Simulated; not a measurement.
## Electronic structure of TiO₂ (slab) in real space

```yaml
crystal:
  lattice:
    - [3.04200, 0.00000, 0.00000]
    - [-1.52100, 2.63445, 0.00000]
    - [0.00000, 0.00000, 32.00000]
  atoms:
    - { symbol: Ti, position: [0.00000, 0.00000, 0.50000] }
    - { symbol: O, position: [0.33333, 0.66667, 0.53339] }
    - { symbol: O, position: [0.33333, 0.66667, 0.46661] }
```

A point of a scan over the structure, not its minimum; not relaxed (largest force 1.3 eV/Å); computed without spin polarisation; PAW files of the earlier set (soft_1).

These are results of DFT PBE+D3(BJ), scalar-relativistic, plane waves, PAW, not measurements.

In a PAW calculation such maps are meaningful between the atoms, not at the nuclei.

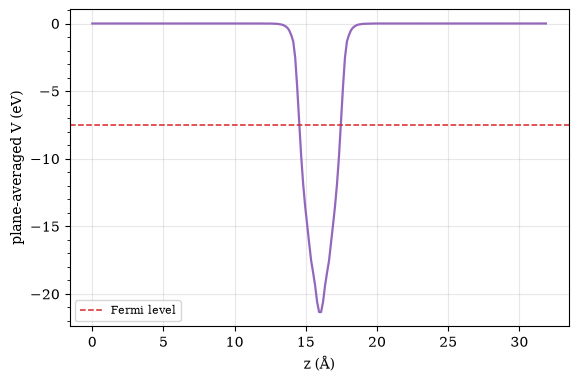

Figure 1. Plane average of the electrostatic potential energy of an electron across the slab.

Q: How far above the Fermi level of the calculation is the vacuum level?

A: 7.5 eV. The slab has a gap, so the Fermi level lies inside it and this isn't a work function in the metallic sense.

Q: How thick is the slab, and how wide the vacuum?

A: The outermost nuclei are 2.1 Å apart, in 3 atomic planes; the vacuum between periodic images is 29.9 Å wide.

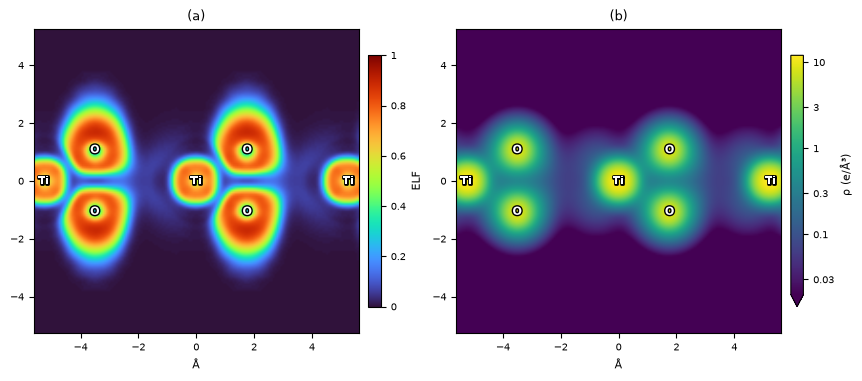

Figure 2. (a) electron localisation function; (b) valence electron density on the (110) plane of the calculation cell, a cut from vacuum to vacuum.

Q: What does the map show?

A:
- The plane passes through Ti and O nuclei.
- Ti–O (2.06 Å): ρ is about 0.6 e/Å³ halfway; the ELF peaks at about 0.80 in the valence shell of O, 0.6 Å from its nucleus, and is about 0.25 at the midpoint: no shared electron pair shows on this line.
- The density dies away to nearly zero in the vacuum.
- The features right at Ti lie inside the PAW spheres, where the map follows smoothed inner orbitals and isn't to be read closely.

Time and hardware: the PBE+D3(BJ) single point behind this (3 atoms in its input) took 15 s (wall time) on one thread of Arm Neoverse V1, with a peak memory of 0.43 GiB. The command was `dft run input.yaml --threads 1 --pin off --max-ram 3072MiB --backend cpu --events-out ev --progress --plain --runs-dir out`. The host was shared with other jobs. The program was a development build.
